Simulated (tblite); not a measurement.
# Polarizability calculation of BSi2NH7F

System: BSi2NH7F.
Method: GFN2-xTB, R-SCC (tblite 0.8.0).

The geometry comes from this level: PBE0-D4/def2-TZVP.

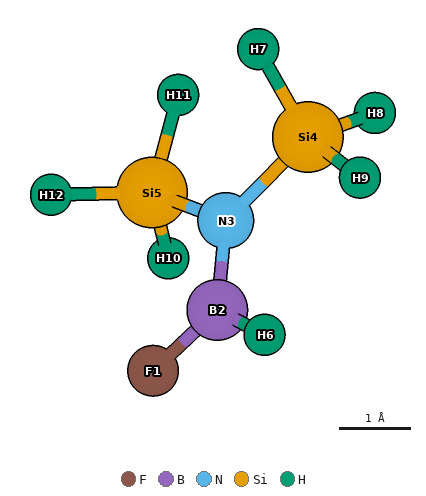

*The input geometry (ball-and-stick view, seen at a tilt; atoms are numbered from 1 in the order of the input).*

Input file (job.py):
```python
import json
import numpy as np
from tblite.interface import Calculator
from tblite.library import ffi
from tblite.interface import symbols_to_numbers

symbols = list(map(str, np.loadtxt("start.xyz", skiprows=2, usecols=0, dtype=str, ndmin=1)))
numbers = np.array(symbols_to_numbers(symbols))
positions = np.loadtxt("start.xyz", skiprows=2, usecols=(1, 2, 3), ndmin=2) / 0.52917721

def dipole(field):
    calc = Calculator("GFN2-xTB", numbers, positions, charge=0, uhf=0)
    calc.set("verbosity", 0)
    calc.set("accuracy", 0.01)
    calc.add("electric-field", ffi.new("double[3]", list(field)))
    return calc.singlepoint()

F = 0.001  # field step, atomic units
sp = dipole([0.0, 0.0, 0.0])
alpha = np.array([(dipole(F * v).get('dipole') - dipole(-F * v).get('dipole')) / (2 * F) for v in np.eye(3)])
print(f"E = {sp.get('energy'):.8f} Eh")
print("polarizability tensor (bohr^3)")
for row in alpha:
    print("".join(f"{v:12.4f}" for v in row))
w = np.linalg.eigvalsh((alpha + alpha.T) / 2)
print("principal values", np.round(w, 3), " isotropic %.3f" % w.mean())
out = {k: np.asarray(sp.get(k)).tolist() for k in ("energy", "gradient", "charges", "dipole", "orbital-energies", "orbital-occupations")}
out.update(symbols=symbols, positions=(positions * 0.529177210903).tolist(), alpha=alpha.tolist())
json.dump(out, open("results.json", "w"))
```

File start.xyz:
```
12
start geometry
F      0.720900     2.419900     0.530000
B      0.041000     1.356000     0.975300
N     -0.006300     0.201600     0.169300
Si    -0.873200    -1.231200     0.674800
Si     0.824900     0.204100    -1.381100
H     -0.495200     1.440300     2.040700
H      0.057300    -2.386900     0.743700
H     -1.941400    -1.549900    -0.306900
H     -1.467800    -0.977000     2.008100
H      0.272200     1.248000    -2.276600
H      0.586100    -1.136500    -1.976900
H      2.281400     0.411600    -1.200500
```

Run on 1 thread of Intel Xeon @ 2.50GHz (Skylake/Cascade Lake), 189 GiB of memory available, shared host.

Launched with:
```bash
python job.py
```

Output:
```
E = -16.05505040 Eh
polarizability tensor (bohr^3)
     61.7147      6.1530     -7.1165
      6.1531     70.5682      0.3212
     -7.1164      0.3212     68.8829
principal values [55.346 70.101 75.718]  isotropic 67.055
```

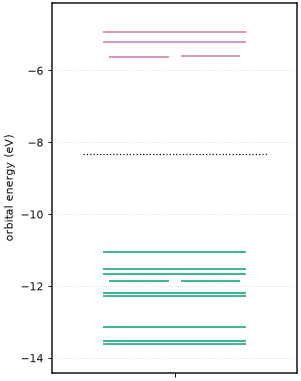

*Orbital energies near the frontier; the dotted line parts filled from empty levels, and levels within 0.02 eV of each other stand side by side.*

Highest filled −11.04 eV, lowest empty −5.62 eV, 5.42 eV apart.

Results in brief:

```tsv
quantity	value
outcome	converged
total energy	−16.055050 hartree
basis functions	37
largest force	0.665 eV/Å
HOMO	−11.04 eV
LUMO	−5.62 eV
dipole moment	1.65 D
peak memory	0.067 GiB
```

Cost: the tblite run behind this (12 atoms in its input) took 0.49 s of wall time on one thread of Intel Xeon at 2.5 GHz (Skylake/Cascade Lake). The machine was shared with other jobs, which can slow a run.
